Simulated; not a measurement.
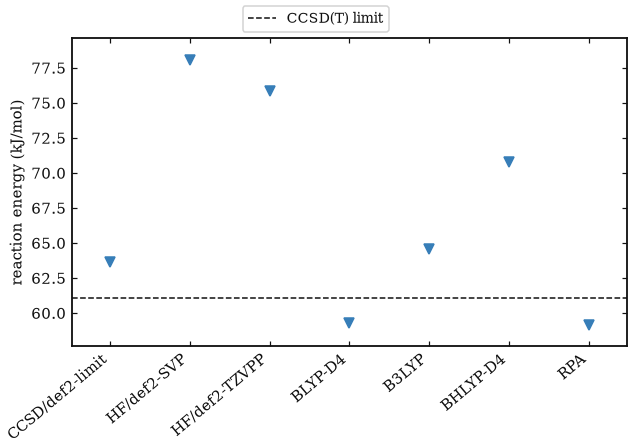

Electronic reaction energy of SnBrCl₂F ([F][Sn]([Cl])([Cl])[Br]) + SiH₄SO₂ (O[SiH](O)S) → SnHOBrClF ([OH][Sn]([F])([Cl])[Br]) + SiH₃SOCl (O[SiH](S)Cl) (SMILES in brackets) at several levels (functionals in def2-TZVPP unless a basis is named), isolated molecules at PBE0-D4 triple-zeta geometries, minima by their frequencies, no zero-point or thermal terms. The line is frozen-core CCSD(T) at the basis limit (MP2 extrapolated from triple and quadruple zeta, plus CCSD(T) less MP2 in a smaller set). RPA holds a correlation term that converges slowly with the basis, so part of the distance to the limit is basis error. No dispersion term is added to B3LYP. The distance of HF/def2-SVP to the limit includes basis error. Core potentials past Kr.

### Which level comes closest to the line (CCSD(T) limit), and which misses most?

Closest BLYP-D4 (59.3 kJ/mol), against 61.1 kJ/mol; farthest HF/def2-SVP (78.1 kJ/mol).

### Give the values.

| level | kJ/mol | less CCSD(T) limit |
| --- | --- | --- |
| CCSD/def2-limit | 63.7 | 2.6 |
| HF/def2-SVP | 78.1 | 17.0 |
| HF/def2-TZVPP | 75.9 | 14.8 |
| BLYP-D4 | 59.3 | −1.8 |
| B3LYP | 64.6 | 3.5 |
| BHLYP-D4 | 70.8 | 9.7 |
| RPA | 59.1 | −1.9 |
| CCSD(T) limit | 61.1 | 0.0 |

Note: no scalar relativity up to krypton; outer-core shells are correlated without core-valence functions, which makes the correlated values less sure; spin-orbit coupling is left out, and with Sn it can shift these values.
